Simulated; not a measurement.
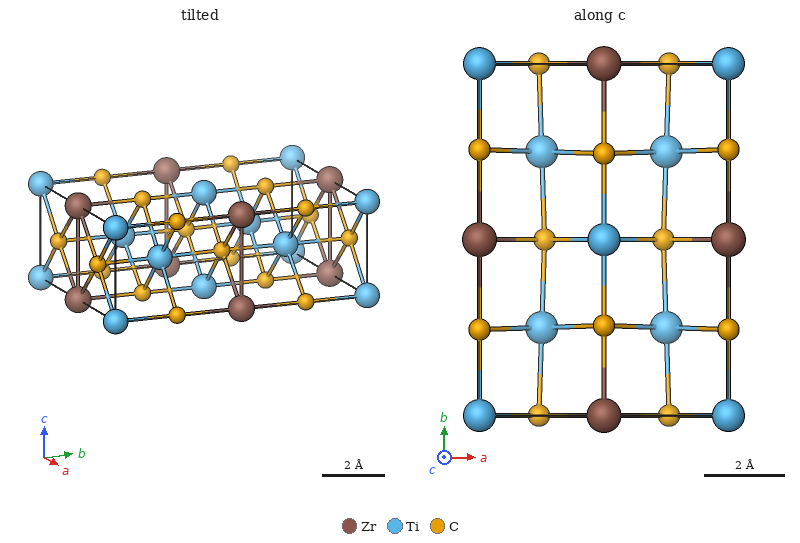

A ball-and-stick picture of a crystal structure, seen slightly off an axis and along the c axis. The conventional unit cell is drawn as a box.

ZrTi₃C₄, space group Cmmm (No. 65), a = 6.273 Å, b = 8.867 Å, c = 3.143 Å, α = 90.00°, β = 90.00°, γ = 90.00°. The structure was taken from a structure type filled with these elements by a generator (whether the compound takes this form wasn't checked). Earlier steps of the study, as a rule a relaxation of our own, may have changed the cell and positions, so they can lie some per cent off the listed ones. It went into a calculation with the program.

This one geometry was computed with an electronic-structure code (DFT, plane waves, PAW) at three levels of theory: r2SCAN, PBEsol and PBE.

> Which level gives the highest pressure at this volume, and what does that say about its equilibrium volume?

Highest: PBE (0.0 GPa), which points to the largest equilibrium volume. Lowest, with the smallest volume: PBEsol (-6.6 GPa). Levels within 0.5 GPa of each other can't be told apart.

> How does the band gap change with the level of theory?

All levels give a metal.

> Collect the results in a table.

| level | cutoff (eV) | k-mesh of the run's cell | gap (eV) | pressure (GPa) |
| --- | --- | --- | --- | --- |
| r2SCAN | 500 | 8×8×12 | metal | -0.6 |
| PBEsol | 420 | 8×8×12 | metal | -6.6 |
| PBE | 420 | 8×8×12 | metal | 0.0 |

Gaps are taken on the k-mesh, the band path or extra points of each run.

Wall-clock times with 8 atoms in the input: PBE single point, 2.8 min; PBEsol single point, 2.8 min; r2SCAN single point, 4.5 min. They ran on one thread of Arm Neoverse V1. Launch command: `dft run input.yaml --threads 1 --pin off --max-ram 2560MiB --backend cpu --events-out ev --progress --plain --runs-dir out`. This isn't a like-for-like benchmark. The hosts were shared, so the times are rough. The program was a development build.
